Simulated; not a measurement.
# Magnetic state of 1 ML Ni on Ta(110), 1 substrate layers from several starts

Does 1 ML Ni on Ta(110), 1 substrate layers prefer parallel or opposed moments?

Method: PBE; plane-wave spin-polarised DFT, collinear, PAW, relaxation of atoms; PAW set soft_1.

**1. The structure**

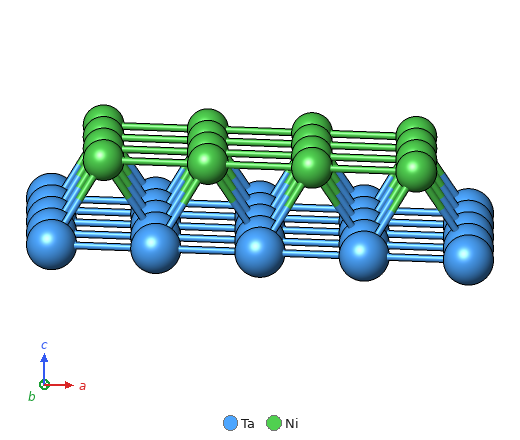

The starting structure, seen nearly edge on (tantalum blue, nickel green). 4×4×1 cells are drawn. Some periodic images of atoms are drawn too.

The cell holds 2 atoms: 1 Ta and 1 Ni. Its edges and angles: a = 2.860 Å, b = 2.860 Å, c = 16.098 Å, α = 90.0°, β = 90.0°, γ = 109.5°. pseudomorphic film on the measured substrate lattice, hard-sphere layer spacings, unrelaxed, 14 A of vacuum. Vacuum lies along c.

Structure file:

```cif
data_structure
_symmetry_space_group_name_H-M 'P 1'
_symmetry_Int_Tables_number 1
_cell_length_a 2.8601
_cell_length_b 2.8601
_cell_length_c 16.0982
_cell_angle_alpha 90.000
_cell_angle_beta 90.000
_cell_angle_gamma 109.471
_cell_volume 124.15
loop_
_atom_site_label
_atom_site_type_symbol
_atom_site_fract_x
_atom_site_fract_y
_atom_site_fract_z
_atom_site_occupancy
Ta1 Ta 0.00000 0.00000 0.43483 1
Ni2 Ni 0.50000 0.50000 0.56517 1
```

**2. Coarse relaxation**

The atoms that the input leaves free are moved downhill until their forces fall under the threshold; the cell stays fixed.

Contents of input.yaml:

```yaml
crystal:
  lattice:
    - [1.65128, -2.335263, 0.0]
    - [1.65128, 2.335263, 0.0]
    - [0.0, 0.0, 16.0982]
  atoms:
    - { symbol: Ta, position: [0.0, 0.0, 0.434831] }
    - { symbol: Ni, position: [0.5, 0.5, 0.565169], spin: 1.0 }
magnetization:
  spin_polarized: true
kpoints:
  mp_grid: { grid: [10, 10, 1] }
hamiltonian:
  xc: pbe
  pseudopotentials: { kind: paw, paw: { folder: soft_1 } }
scf:
  occupations: { method: fermi_dirac, width: 0.1 }
  lower_state_search: "off"
relax:
  adjacent_minimum: "off"
  f_tol: 0.05
  max_steps: 40
```

Started as:

```console
dft run input.yaml --threads 4 --pin off --max-ram 8192MiB --backend cpu --events-out ev --progress --plain --runs-dir out
```

Numbers of over 12 decimals in the logs are rounded to 6 here.

Output:

```text
Engine: dft, x86_64-unknown-linux-gnu
Pseudopotentials: kind: paw
Pseudopotential: Ta, paw, valence charge 13, recommended cutoff 420 eV (normal), soft_1/Ta.paw
Pseudopotential: Ni, paw, valence charge 18, recommended cutoff 420 eV (normal), soft_1/Ni.paw
Functional definition: PBE
  parameter kappa = 0.804
  parameter beta = 0.066725
  exchange = pbe_x(kappa = kappa, mu = beta*pi^2/3)
  correlation = pbe_c(beta = beta)
Crystal: 2 atoms, lattice volume = 124.155 Å³
Basis set: ecut = 420 eV, 2451 PW (Γ), exchange–correlation on 40×40×216 points (8 copies of the dense FFT grid, shifted against one another)
Bands: 20, of which v1, the nominal top of the filled ones, is band 16 counted from 1 (15 counted from 0)
Symmetry: 4 space group operations
Space group: Cmm2 (ITA 35), of the structure as read, at distance tolerance 5.0e-5 Å
Magnetic group: BNS 35.165 (UNI 263), of the structure as read, at distance tolerance 5.0e-5 Å
k-points: 31 of 100
Non-local potential: Ta, projectors of the file, l = 0: 3, l = 1: 2, l = 2: 2, l = 3: 1
Non-local potential: Ni, projectors of the file, l = 0: 3, l = 1: 2, l = 2: 3, l = 3: 1
PAW form: soft (Blöchl's): semilocal exchange-correlation on the pseudo side does not see the compensation charge
PAW one-centre angular grid: Ta, 590 points (default); XC on 64 Gauss nodes
PAW one-centre angular grid: Ni, 590 points (default); XC on 64 Gauss nodes
Initial density: superposition of atomic densities (neutral atoms: chi_scale 0, normalization atom)
Starting moments: Σ|m| = 1 μB on 1 of 2 sites
Initial wavefunctions: pseudopotential atomic-orbital guess
Functional: x = pbe(κ = 0.804, μ = 0.219515), c = pbe(β = 0.066725)
SCF iter   1: F=—  HF=-15773.026367 eV  |F-HF|=—  |Δ(HF+E_count)|=         —  Δρ=9.42e-2 (↑2.72e-2 ↓9.42e-2)  dr2=2.61e1  dr2_m=1.46e0  M=0.104 μB ∫|m|=0.161 μB  β_m=0.30  ethr=3.10e-3  ⟨swp⟩=7.2  Hψ=6340  notcnv=0
preconditioner: auto → LDOS  [metal: Δε(μ)=0.044 eV  Ē_g=5.469 eV  σ=0.100 eV  W_gap=0.11  n_scr=10 (ndim 8)  ℏωp=12.9 eV  f_vac=0.611  D(μ)=1.87/eV (n_scr^D=8)]
spin=Collinear: LDOS preconditioning applied to the charge; magnetization (m = ρ↑ − ρ↓) channel mixes plain (no charge-response kernel on spin).
SCF iter   2: F=—  HF=-15771.020001 eV  |F-HF|=—  |Δ(HF+E_count)|=    2.01e0  Δρ=3.02e-2 (↑3.02e-2 ↓1.41e-2)  dr2=2.00e0  dr2_m=1.27e-1  M=0.394 μB ∫|m|=0.499 μB  β_m=0.30  ethr=3.10e-3  ⟨swp⟩=3.0  Hψ=3129  notcnv=0
SCF iter   3: F=—  HF=-15770.706777 eV  |F-HF|=—  |Δ(HF+E_count)|=   3.13e-1  Δρ=2.51e-2 (↑7.74e-3 ↓2.51e-2)  dr2=1.61e0  dr2_m=2.29e-1  M=0.244 μB ∫|m|=0.345 μB  β_m=0.30  ethr=3.10e-3  ⟨swp⟩=2.0  Hψ=2411  notcnv=0
SCF iter   4: F=—  HF=-15770.662925 eV  |F-HF|=—  |Δ(HF+E_count)|=   4.39e-2  Δρ=1.86e-2 (↑1.84e-2 ↓1.86e-2)  dr2=2.64e0  dr2_m=4.01e-3  M=0.495 μB ∫|m|=0.580 μB  β_m=1.00  ethr=3.10e-3  ⟨swp⟩=2.1  Hψ=1956  notcnv=0
SCF iter   5: F=—  HF=-15770.609059 eV  |F-HF|=—  |Δ(HF+E_count)|=   5.39e-2  Δρ=7.34e-3 (↑7.34e-3 ↓5.93e-3)  dr2=5.55e-2  dr2_m=4.16e-2  M=0.355 μB ∫|m|=0.463 μB  β_m=0.30  ethr=3.10e-3  ⟨swp⟩=1.7  Hψ=1809  notcnv=0
SCF iter   6: F=—  HF=-15770.619674 eV  |F-HF|=—  |Δ(HF+E_count)|=   1.06e-2  Δρ=7.71e-3 (↑7.71e-3 ↓1.65e-3)  dr2=1.09e-1  dr2_m=2.11e-2  M=0.363 μB ∫|m|=0.464 μB  β_m=0.30  ethr=1.79e-4  ⟨swp⟩=2.1  Hψ=1952  notcnv=0
SCF iter   7: F=—  HF=-15770.620378 eV  |F-HF|=—  |Δ(HF+E_count)|=   7.04e-4  Δρ=5.28e-3 (↑5.28e-3 ↓4.75e-3)  dr2=1.93e-3  dr2_m=2.83e-2  M=0.322 μB ∫|m|=0.419 μB  β_m=0.30  ethr=1.79e-4  ⟨swp⟩=1.0  Hψ=1240  notcnv=0
SCF iter   8: F=—  HF=-15770.623385 eV  |F-HF|=—  |Δ(HF+E_count)|=   3.01e-3  Δρ=6.68e-3 (↑3.62e-3 ↓6.68e-3)  dr2=2.07e-2  dr2_m=3.00e-2  M=0.290 μB ∫|m|=0.382 μB  β_m=0.30  ethr=6.24e-6  ⟨swp⟩=2.0  Hψ=1694  notcnv=0
Mixer restart at iter 8: flushing history
[...]
iter 16 did not close the SCF: its close was put off for a magnetic moment that had not settled (scf_convergence_deferred on its scf_iter line)
SCF iter  16: F=-15770.633429 eV  HF=-15770.633426 eV  |F-HF|=2.70e-6  |Δ(HF+E_count)|=   1.19e-5  Δρ=5.29e-5 (↑3.46e-5 ↓5.29e-5)  dr2=1.64e-6  dr2_m=1.95e-6  M=0.008 μB ∫|m|=0.011 μB  β_m=0.88  ethr=2.02e-7  ⟨swp⟩=3.1  Hψ=4211  notcnv=0
iter 17 did not close the SCF: its close was put off for a magnetic moment that had not settled (scf_convergence_deferred on its scf_iter line)
SCF iter  17: F=-15770.633432 eV  HF=-15770.633433 eV  |F-HF|=9.80e-7  |Δ(HF+E_count)|=   7.14e-6  Δρ=2.95e-5 (↑2.85e-5 ↓2.95e-5)  dr2=2.50e-6  dr2_m=4.29e-7  M=0.008 μB ∫|m|=0.008 μB  β_m=0.94  ethr=5.28e-9  ⟨swp⟩=1.4  Hψ=4012  notcnv=0
iter 18 did not close the SCF: its close was put off for a magnetic moment that had not settled (scf_convergence_deferred on its scf_iter line)
SCF iter  18: F=-15770.633433 eV  HF=-15770.633436 eV  |F-HF|=2.15e-6  |Δ(HF+E_count)|=   2.15e-6  Δρ=3.60e-5 (↑1.85e-5 ↓3.60e-5)  dr2=2.86e-6  dr2_m=4.05e-7  M=0.007 μB ∫|m|=0.007 μB  β_m=0.97  ethr=5.28e-9  ⟨swp⟩=1.0  Hψ=3292  notcnv=0
iter 19 did not close the SCF: its close was put off for a magnetic moment that had not settled (scf_convergence_deferred on its scf_iter line)
SCF iter  19: F=-15770.633437 eV  HF=-15770.633437 eV  |F-HF|=3.96e-7  |Δ(HF+E_count)|=   1.86e-6  Δρ=1.88e-5 (↑1.19e-5 ↓1.88e-5)  dr2=6.49e-7  dr2_m=1.04e-7  M=0.004 μB ∫|m|=0.004 μB  β_m=0.84  ethr=5.28e-9  ⟨swp⟩=1.1  Hψ=3312  notcnv=0
SCF iter  20: F=-15770.633438 eV  HF=-15770.633438 eV  |F-HF|=2.03e-7  |Δ(HF+E_count)|=   7.58e-7  Δρ=4.81e-6 (↑2.78e-6 ↓4.81e-6)  dr2=2.43e-7  dr2_m=5.90e-9  M=0.001 μB ∫|m|=0.001 μB  ethr=2.09e-9  ⟨swp⟩=1.1  Hψ=3589  notcnv=0
WARN: the starting moments were not kept: the SCF closed with an absolute magnetisation of 6.4e-4 μB, where they sum to 1 μB in size (1 site). That is at most 0.1 of that sum. Measured as dr2_m measures the in/out step, that magnetisation stands 4.8e-8 eV from none, at or under the dr2_threshold of 6.3e-5 eV: it is no larger than a step whose dr2_m would equal this threshold. The system may hold no moment; this SCF s [...]
SCF 1 converged in 20 iterations: F = -15770.633438 eV  dr2 = 2.43e-7
[...]
relax step   1: F+E_penalty+E_count = -15770.63343802 eV  Δ(F+E_penalty+E_count) = +0.000e0 eV  max|allowed force component| = 1.581e0 eV/Å  Δτ_max = 0.0000 Å  (20 SCF iters, dr2 threshold 6.25e-5 eV, accepted)
[...]
relax step   2: F+E_penalty+E_count = -15770.84842636 eV  Δ(F+E_penalty+E_count) = -2.150e-1 eV  max|allowed force component| = 9.389e-1 eV/Å  Δτ_max = 0.1950 Å  (11 SCF iters, dr2 threshold 1.00e-4 eV, accepted)
[...]
relax step   4: F+E_penalty+E_count = -15770.89436455 eV  Δ(F+E_penalty+E_count) = -2.880e-4 eV  max|allowed force component| = 1.707e-4 eV/Å  Δτ_max = 0.0042 Å  (10 SCF iters, accepted)
SCF converged after 10 iterations
Magnetization: 0.0000 μB (15.5000 up, 15.5000 down)
Absolute magnetization: 0.0000 μB (∫|ρ↑−ρ↓|, with the PAW one-centre terms)
Spin contamination: 0.0000 ħ² per cell (⟨S²⟩ above its minimum at these occupations)
Per-site moments (μB) at R_I (Å): [(2.8443928348936078e-6, 1.010747), (5.6884342342938916e-6, 1.010747)]
Free energy (F): -15770.894365 eV
Harris-Foulkes:  -15770.894365 eV  (|F-HF|=4.89e-10)
Internal energy: -15770.786338 eV  (E = F + TS)
E sigma→0 (E₀):  -15770.840351 eV
Entropy (-TS):   -0.108027 eV (-54.013 meV/atom)
Fermi energy:    1.128466 eV
--- Per-component energies (eV) ---
  E_band       = -922.630427
  E_kinetic    = 728.967701
  E_local      = -22831.591577  (includes V_loc(G=0)·N_el)
  E_nonlocal   = -125.544957
  E_hartree    = 11194.541157
  E_xc         = -430.078245
  E_vxc        = -373.746854  (∫ρ·V_xc dr)
  E_paw        = -9965.393678  (= ΣΔE_a)
  E_vpaw       = -709.800127  (= ΣTr[D̂ρ^β])
  E_aug_tail   = 0.001003  (compensation charges beyond the density's cutoff)
  E_ewald      = 5658.312259
  E_smearing   = -0.108027  (= −TS)
  E_closure    = 0.000000  (closes the sum)
  Σ components = -15770.894365   (vs F -15770.894365, Δ=0.00e0)
--- Forces (eV/Å), atoms counted from 1 ---
  atom   1  Ta     0.00000000    -0.00000000    -0.00017845
  atom   2  Ni    -0.00000000    -0.00000000     0.00016286
  max |Σ_I F_I| component: 1.56e-5 eV/Å
--- Relaxed structure (4 steps of the walk, 4 accepted, 0 SCFs on fresh bases) ---
  F+E_penalty+E_count = -15770.89436455 eV   max|allowed force component| = 1.707e-4 eV/Å
  atoms:
    - { symbol: Ta, position: [-2.4195522149783414e-18, -2.419552214978339e-18, 0.443773] }
    - { symbol: Ni, position: [0.500000, 0.500000, 0.556227] }
```

Elapsed: 14 s, on 4 threads of Intel Xeon at 2.60GHz (Ice Lake), shared host; peak memory 0.53 GiB; 54 s of CPU time.

Step by step:

| step | energy less that of the first step (eV) | largest force component (eV/Å) |
| --- | --- | --- |
| 1 | 0.0000 | 1.5812 |
| 2 | -0.2150 | 0.9389 |
| 3 | -0.2606 | 0.0687 |
| 4 | -0.2609 | 0.0002 |

The run keeps the 4 symmetry operations that it works with, so distortions that break them were not tested.

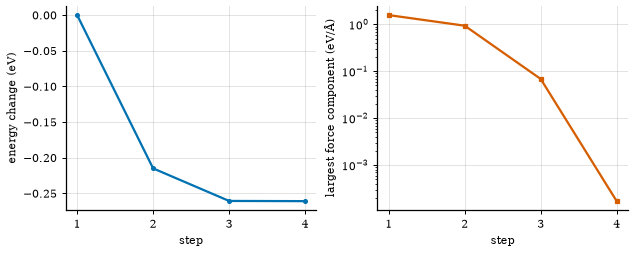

Energy and largest force along the relaxation.

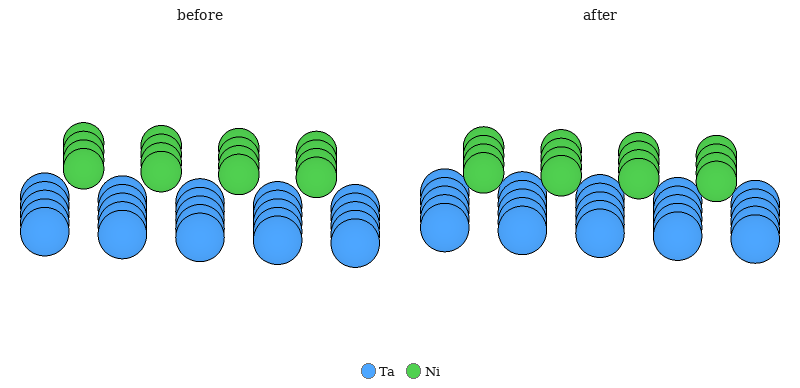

The structure before and after the relaxation, drawn at the same scale.

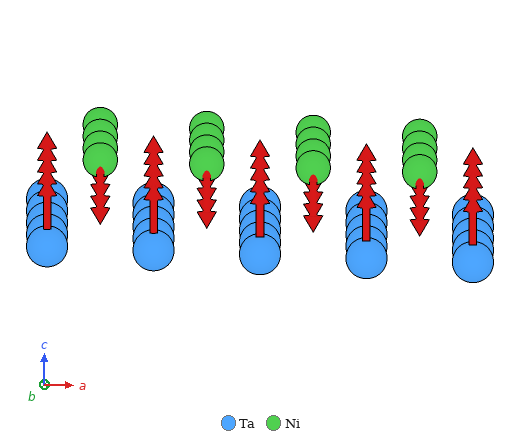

Displacements in the relaxation, exaggerated; the longest in the cell stands for 0.14 Å. 4×4×1 cells are drawn. Some periodic images of atoms are drawn too.

The atoms that moved most (Å):

| atom | dx | dy | dz | length |
| --- | --- | --- | --- | --- |
| Ta1 | 0.000 | 0.000 | 0.144 | 0.144 |
| Ni2 | 0.000 | 0.000 | -0.144 | 0.144 |

Final coordinates:

```xyz
2
Lattice="1.6513 -2.3353 0.0000 1.6513 2.3353 0.0000 0.0000 0.0000 16.0982" Properties=species:S:1:pos:R:3
Ta    0.0000    0.0000    7.1439
Ni    1.6513    0.0000    8.9543
```

The relaxation ends 130 meV an atom lower, with a largest force component of 1.7e-4 eV/Å.

**3. Relaxing the structure**

Starting from the last geometry, the atoms are relaxed further.

input.yaml, the sections that differ from step 2:

```yaml
crystal:
  lattice:
    - [1.65128, -2.335263, 0.0]
    - [1.65128, 2.335263, 0.0]
    - [0.0, 0.0, 16.0982]
  atoms:
    - { symbol: Ta, position: [0.0, 0.0, 0.44377287] }
    - { symbol: Ni, position: [0.5, 0.5, 0.55622713], spin: 1.0 }
kpoints:
  mp_grid: { grid: [14, 14, 1] }
relax:
  adjacent_minimum: "off"
  f_tol: 0.01
  max_steps: 60
# magnetization, hamiltonian, scf: as in step 2
```

Output:

```text
[...]
Crystal: 2 atoms, lattice volume = 124.155 Å³
Basis set: ecut = 420 eV, 2451 PW (Γ), exchange–correlation on 40×40×216 points (8 copies of the dense FFT grid, shifted against one another)
Bands: 20, of which v1, the nominal top of the filled ones, is band 16 counted from 1 (15 counted from 0)
Symmetry: 4 space group operations
[...]
k-points: 57 of 196
[...]
Starting moments: Σ|m| = 1 μB on 1 of 2 sites
[...]
SCF iter   1: F=—  HF=-15773.242789 eV  |F-HF|=—  |Δ(HF+E_count)|=         —  Δρ=8.68e-2 (↑2.32e-2 ↓8.68e-2)  dr2=2.24e1  dr2_m=1.37e0  M=0.162 μB ∫|m|=0.194 μB  β_m=0.30  ethr=3.10e-3  ⟨swp⟩=7.6  Hψ=12565  notcnv=0
[...]
SCF iter  20: F=-15770.895265 eV  HF=-15770.895265 eV  |F-HF|=2.15e-10  |Δ(HF+E_count)|=   9.40e-9  Δρ=8.62e-7 (↑8.31e-7 ↓8.62e-7)  dr2=1.27e-9  dr2_m=2.56e-10  M=0.000 μB ∫|m|=0.000 μB  ethr=2.08e-11  ⟨swp⟩=1.0  Hψ=6204  notcnv=0
[...]
SCF 1 converged in 20 iterations: F = -15770.895265 eV  dr2 = 1.27e-9
[...]
relax step   1: F+E_penalty+E_count = -15770.89526475 eV  Δ(F+E_penalty+E_count) = +0.000e0 eV  max|allowed force component| = 7.975e-3 eV/Å  Δτ_max = 0.0000 Å  (20 SCF iters, dr2 threshold 2.50e-6 eV, accepted)
[...]
SCF 2 converged in 5 iterations: F = -15770.895265 eV  dr2 = 6.76e-12
relax step   2: F+E_penalty+E_count = -15770.89526475 eV  Δ(F+E_penalty+E_count) = -2.339e-9 eV  max|allowed force component| = 7.987e-3 eV/Å  Δτ_max = 0.0000 Å  (5 SCF iters, accepted)
SCF converged after 5 iterations
Magnetization: 0.0000 μB (15.5000 up, 15.5000 down)
Absolute magnetization: 0.0000 μB (∫|ρ↑−ρ↓|, with the PAW one-centre terms)
[...]
Per-site moments (μB) at R_I (Å): [(9.936070021701761e-6, 1.010747), (7.960183361315155e-6, 1.010747)]
Free energy (F): -15770.895265 eV
[...]
Internal energy: -15770.789470 eV  (E = F + TS)
E sigma→0 (E₀):  -15770.842368 eV
Entropy (-TS):   -0.105794 eV (-52.897 meV/atom)
Fermi energy:    1.125041 eV
[...]
--- Forces (eV/Å), atoms counted from 1 ---
  atom   1  Ta    -0.00000000     0.00000000     0.00798720
  atom   2  Ni     0.00000000    -0.00000000    -0.00798632
  max |Σ_I F_I| component: 8.82e-7 eV/Å
--- Relaxed structure (2 steps of the walk, 2 accepted, 0 SCFs on fresh bases) ---
  F+E_penalty+E_count = -15770.89526475 eV   max|allowed force component| = 7.987e-3 eV/Å
  atoms:
    - { symbol: Ta, position: [0.0, 0.0, 0.443773] }
    - { symbol: Ni, position: [0.500000, 0.500000, 0.55622713] }
```

Elapsed: 13 s, on 4 threads; peak memory 0.6 GiB.

Hardly anything moved in the relaxation; the energy changed by under 0.2 meV an atom.

**4. Order 1, typed as ferro +**

The first start has every moment pointing the same way.

Edit input.yaml of step 3 so:

```diff
@@ -18,5 +18,6 @@
   lower_state_search: "off"
-relax:
-  adjacent_minimum: "off"
-  f_tol: 0.01
-  max_steps: 60
+checkpoint:
+  write: ground.run
+  compress: false
+  write_wavefunctions: false
+  write_every: 100000
```

Output:

```text
[...]
Crystal: 2 atoms, lattice volume = 124.155 Å³
Basis set: ecut = 420 eV, 2451 PW (Γ)
Bands: 20, of which v1, the nominal top of the filled ones, is band 16 counted from 1 (15 counted from 0)
Symmetry: 4 space group operations
[...]
k-points: 57 of 196
[...]
Starting moments: Σ|m| = 1 μB on 1 of 2 sites
[...]
SCF iter   1: F=—  HF=-15773.242799 eV  |F-HF|=—  |Δ(HF+E_count)|=         —  Δρ=8.68e-2 (↑2.32e-2 ↓8.68e-2)  dr2=2.24e1  dr2_m=1.37e0  M=0.162 μB ∫|m|=0.194 μB  β_m=0.30  ethr=3.10e-3  ⟨swp⟩=7.6  Hψ=12538  notcnv=0
[...]
SCF iter  22: F=-15770.895259 eV  HF=-15770.895259 eV  |F-HF|=7.09e-10  |Δ(HF+E_count)|=  4.00e-11  Δρ=5.17e-7 (↑5.17e-7 ↓3.84e-7)  dr2=9.23e-10  dr2_m=1.39e-11  M=0.000 μB ∫|m|=0.000 μB  ethr=3.91e-12  ⟨swp⟩=1.0  Hψ=5189  notcnv=0
[...]
SCF 1 converged in 22 iterations: F = -15770.895259 eV  dr2 = 9.23e-10
[...]
SCF converged after 22 iterations
Magnetization: 0.0000 μB (15.5000 up, 15.5000 down)
Absolute magnetization: 0.0000 μB (∫|ρ↑−ρ↓|, with the PAW one-centre terms)
[...]
Per-site moments (μB) at R_I (Å): [(5.993651386655971e-6, 1.010747), (5.690930710710588e-6, 1.010747)]
Free energy (F): -15770.895259 eV
[...]
Internal energy: -15770.789464 eV  (E = F + TS)
E sigma→0 (E₀):  -15770.842362 eV
Entropy (-TS):   -0.105795 eV (-52.897 meV/atom)
Fermi energy:    1.125035 eV
[...]
```

It took 9.4 s on 4 threads; peak memory 0.56 GiB; 37 s of CPU time.

The site moment vanishes on all atoms.

The run ends non-magnetic by the rule used here (no moment over 0.15 μB; the largest is 0.000).

**5. Order 2, typed as antiferro q=(1/2,1/2,0) +−**

Wavevectors q are in fractions of the reciprocal vectors of the first cell as typed.

Opposed moments come next; the k mesh has the same density, so that energies compare.

The cell is doubled to 4 atoms to hold this order.

input.yaml, the sections that differ from step 4:

```yaml
crystal:
  lattice:
    - [3.30256, -4.670526, 0.0]
    - [3.30256, 0.0, 0.0]
    - [0.0, 0.0, 16.0982]
  atoms:
    - { symbol: Ta, position: [0.0, 0.0, 0.44377287] }
    - { symbol: Ta, position: [0.5, 0.0, 0.44377287] }
    - { symbol: Ni, position: [0.0, 0.5, 0.55622713], spin: 1.0 }
    - { symbol: Ni, position: [0.5, 0.5, 0.55622713], spin: -1.0 }
kpoints:
  mp_grid: { grid: [7, 14, 1] }
# magnetization, hamiltonian, scf, checkpoint: as in step 4
```

Output:

```text
[...]
Crystal: 4 atoms, lattice volume = 248.310 Å³
Basis set: ecut = 420 eV, 4905 PW (Γ)
Bands: 39, of which v1, the nominal top of the filled ones, is band 31 counted from 1 (30 counted from 0)
Symmetry: 4 space group operations
[...]
k-points: 32 of 98
[...]
Starting moments: Σ|m| = 2 μB on 2 of 4 sites
Starting magnetic order: antiferromagnet; a translation exchanges its spin sublattices: spin-degenerate at every k-point
[...]
SCF iter   1: F=—  HF=-31546.493184 eV  |F-HF|=—  |Δ(HF+E_count)|=         —  Δρ=6.34e-2 (↑6.34e-2 ↓6.34e-2)  dr2=4.44e1  dr2_m=2.72e0  M=0.000 μB ∫|m|=0.372 μB  β_m=0.30  ethr=3.10e-3  ⟨swp⟩=8.8  Hψ=5946  notcnv=0  defer=2
[...]
SCF iter  18: F=-31541.790522 eV  HF=-31541.790522 eV  |F-HF|=1.13e-10  |Δ(HF+E_count)|=   1.18e-9  Δρ=2.13e-7 (↑2.13e-7 ↓2.13e-7)  dr2=5.51e-10  dr2_m=6.79e-12  M=0.000 μB ∫|m|=0.000 μB  ethr=3.54e-12  ⟨swp⟩=1.0  Hψ=3730  notcnv=0
[...]
SCF 1 converged in 18 iterations: F = -31541.790522 eV  dr2 = 5.51e-10
[...]
SCF converged after 18 iterations
Magnetization: 0.0000 μB (31.0000 up, 31.0000 down)
Absolute magnetization: 0.0000 μB (∫|ρ↑−ρ↓|, with the PAW one-centre terms)
[...]
Per-site moments (μB) at R_I (Å): [(-1.3210778979566017e-6, 1.010747), (1.3210778979566017e-6, 1.010747), (-3.2360146163395523e-6, 1.010747), (3.236014616339553e-6, 1.010747)]
Free energy (F): -31541.790522 eV
[...]
Internal energy: -31541.578933 eV  (E = F + TS)
E sigma→0 (E₀):  -31541.684728 eV
Entropy (-TS):   -0.211589 eV (-52.897 meV/atom)
Fermi energy:    1.125037 eV
[...]
```

The job ended after 7.7 s (4 threads; peak memory 0.79 GiB).

The site moment vanishes on all atoms.

The run ends non-magnetic by the rule used here (no moment over 0.15 μB; the largest is 0.000).

**6. Outcome**

```json
{
  "lowest state found": "non-magnetic",
  "starts that kept a moment": "0 of 2"
}
```

None of the 2 starts keeps a moment, so these runs find no magnetism at this level; orders in larger cells may still exist. The runs' energies spread over under 0.001 meV an atom.

**Limits.** Only free energies at a smearing of 0.1 eV are compared; with states at the Fermi level the differences shift at zero width. Only 1 distinct collinear end states were compared; further patterns, canted and longer-period orders are not in the ranking. The program's own search for lower states was off in the run that this rests on.

[Logs and program files are shortened in this print: banners, set-up blocks, solver, clock and traceback lines can be left out without a mark of their own.]

[Logs are printed without paths, hosts, clocks, repeated set-up lines and the standing remarks that a program may print on its own settings, such as how far it seeks lower states.]

[Hosts, paths, dates, database ids (printed as entryN), source tags and the programs' standing remarks are cut or masked in the printed files.]

[Where a cell is said to come from a database of computed structures, the database is the Materials Project.]
